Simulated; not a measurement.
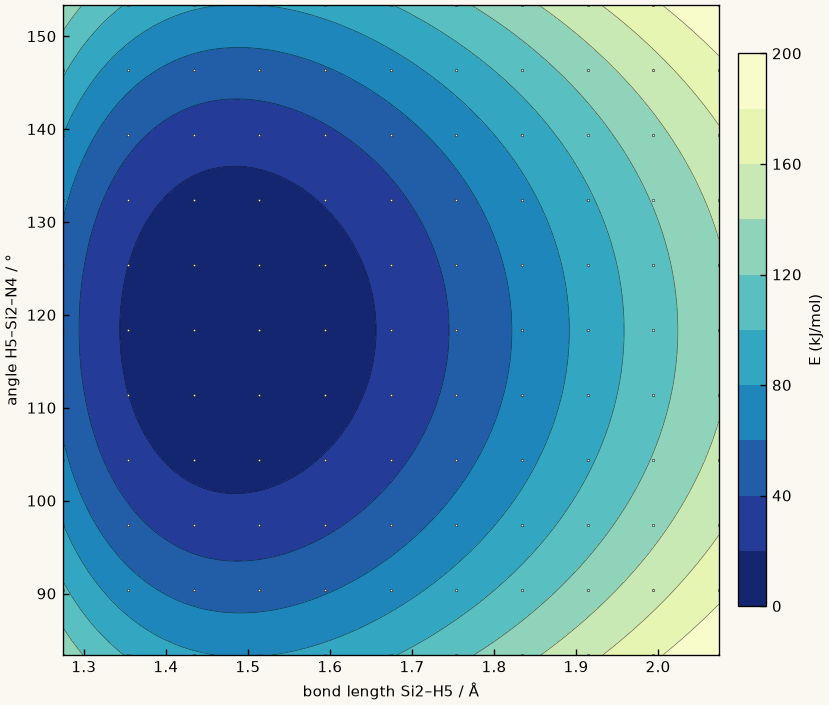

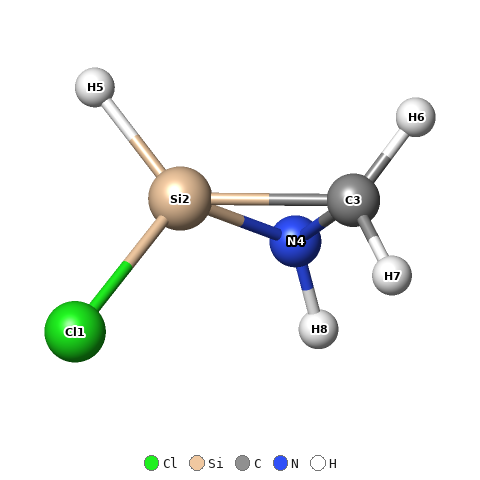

Energy landscape of CH4ClNSi, SMILES Cl[SiH]1CN1. First axis: bond length Si2–H5. Second axis: angle H5–Si2–N4. Nothing is relaxed (all other coordinates rigid). The scan uses an 11 × 11 grid. Points are written as (first, second). Energies are in kJ/mol, from the relaxed molecule at the same level. Level of theory: RKS PBE-D4/def2-TZVP.

Drawn: filled contours, dots at the grid points. Between grid points the surface is interpolated. The second picture is the structure at the lowest point.

Question: What does the map say about the system?

Answer: The lowest grid point is at (1.514 Å, 118.4°), 0.9 kJ/mol from the relaxed molecule at the same level. It is the only kind of minimum in the scanned range. The highest grid point, (2.074 Å, 153.4°), lies 198 kJ/mol above the lowest. Round the minimum the two coordinates are nearly uncoupled.

The values on the grid:

```csv
"angle H5–Si2–N4 ↓, bond length Si2–H5 →",1.274,1.354,1.434,1.514,1.594,1.674,1.754,1.834,1.914,1.994,2.074
153.4,133,98,83,80,87,100,116,135,156,177,199
146.4,103,69,53,51,59,72,89,109,130,153,175
139.4,80,46,31,29,37,51,68,89,111,134,158
132.4,64,30,15,13,21,36,54,75,97,121,145
125.4,54,20,5,4,12,27,45,66,89,113,138
118.4,51,17,2,1,9,24,42,63,87,111,135
111.4,54,20,5,4,12,27,45,66,89,113,138
104.4,64,30,15,13,21,35,54,74,97,121,145
97.4,81,46,31,29,37,50,68,89,111,134,158
90.4,104,69,53,51,58,71,89,108,130,153,175
83.4,134,98,82,79,86,99,115,134,155,177,199
```

The input of one point:

```yaml
crystal:
  periodic: [false, false, false]
  atoms:
    - { symbol: Cl, position_ang: [-2.289238, 1.057812, -0.414816] }
    - { symbol: Si, position_ang: [-0.303778, 0.570355, -0.68006] }
    - { symbol: C, position_ang: [0.635355, -0.047934, 0.768497] }
    - { symbol: "N", position_ang: [0.290988, -1.005169, -0.367127] }
    - { symbol: H, position_ang: [0.215723, 1.307836, -1.89597] }
    - { symbol: H, position_ang: [1.709746, 0.083425, 0.931376] }
    - { symbol: H, position_ang: [0.067413, -0.158118, 1.701059] }
    - { symbol: H, position_ang: [-0.22267, -1.849592, -0.124868] }
basis:
  gaussian: { orbitals: def2-TZVP }
hamiltonian:
  xc: pbe
  dispersion: d4
output:
  forces: true
```

Time for the 121 points that were run: 8.6 min on 1 thread of Arm Neoverse V2, with other jobs on the host.
